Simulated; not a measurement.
# Molecular dynamics of C$_{3}$H$_{9}$B

C$_{3}$H$_{9}$B, set up with RKS PBE0-D4/def2-SVP.

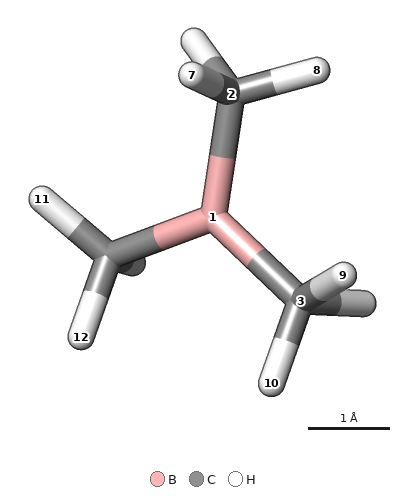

Fig. 1: The input geometry (stick view, seen at a tilt; atoms are numbered from 1 in the order of the input). Bond lengths as drawn: B–C 1.57 Å and C–H 1.09 to 1.10 Å.

### Input
```yaml
crystal:
  periodic: [false, false, false]
  atoms:
    - {symbol: B, position_ang: [-0.014262, 0.019786, -0.019209]}
    - {symbol: C, position_ang: [1.190783, 0.797444, 0.614727]}
    - {symbol: C, position_ang: [-1.372440, -0.069951, 0.760824]}
    - {symbol: H, position_ang: [-1.268803, -0.900225, 1.475690]}
    - {symbol: C, position_ang: [0.164082, -0.700445, -1.400921]}
    - {symbol: H, position_ang: [2.172453, 0.419827, 0.316655]}
    - {symbol: H, position_ang: [1.130383, 1.822279, 0.216669]}
    - {symbol: H, position_ang: [1.149154, 0.890884, 1.702799]}
    - {symbol: H, position_ang: [-1.577254, 0.813711, 1.372274]}
    - {symbol: H, position_ang: [-2.245563, -0.294142, 0.144240]}
    - {symbol: H, position_ang: [0.971164, -0.294802, -2.016301]}
    - {symbol: H, position_ang: [-0.750398, -0.765948, -1.995462]}
    - {symbol: H, position_ang: [0.450901, -1.738417, -1.171885]}
basis:
  gaussian: {orbitals: def2-SVP}
hamiltonian: {xc: pbe0, dispersion: d4}
md: {n_steps: 30, timestep: 0.75, temperature: 100, ensemble: nve, seed: 150, dt: 10, initial_velocities: maxwell_boltzmann}
```

Command:
```bash
dft run in.yaml --threads 4 --pin off --events-out ev --progress --plain --max-ram 9574MiB
```

### The program's output
```
Error: YAML parse error: error: line 20 column 79: unknown field `dt`, expected one of timestep, n_steps, ensemble, temperature, temperature_schedule, friction, pressure, stress_2d, fix_cell, beads, quantum_up_to, nose_hoover, initial_velocities, initial_site_velocities, seed, constraints, density_extrapolation, masses
  --> <input>:20:66
   |
18 | …rbitals: def2-SVP}
19 | …xc: pbe0, dispersion: d4}
20 | …30, timestep: 0.75, temperature: 100, ensemble: nve, seed: 150, dt: 10, initial_velocities: maxwell_boltzmann}
   |                                                                  ^ unknown field `dt`, expected one of timestep, n_steps, ensemble, temperature, temperature_schedule, friction, pressure, stress_2d, fix_cell, beads, quantum_up_to, nose_hoover, initial_velocities, initial_site_velocities, seed, constraints, density_extrapolation, masses
```

### What the run reported

```json
{"quantity": "outcome", "value": "refused by the program"}
{"quantity": "hardware", "value": "4 threads of Arm Neoverse V1, 23 GiB of memory available, shared host"}
```

### Diagnosis

This input holds a deliberate fault: misspelt key. The program refused the input: “YAML parse error: error: line 20 column 79: unknown field `dt`, expected one of timestep, n_steps, ensemble, temperature, temperature_schedule, friction, pressure, stress_2d, fix_cell, beads, quantum_up_to, nose_hoover, initial_velocities, initial_site_velocities, seed, constraints, density_extrapolation, masses --> …”

Run time: the run behind this (13 atoms in its input) lasted 0.05 s of wall time on 4 threads of Arm Neoverse V1. The machine was shared with other jobs. The program was a development build.
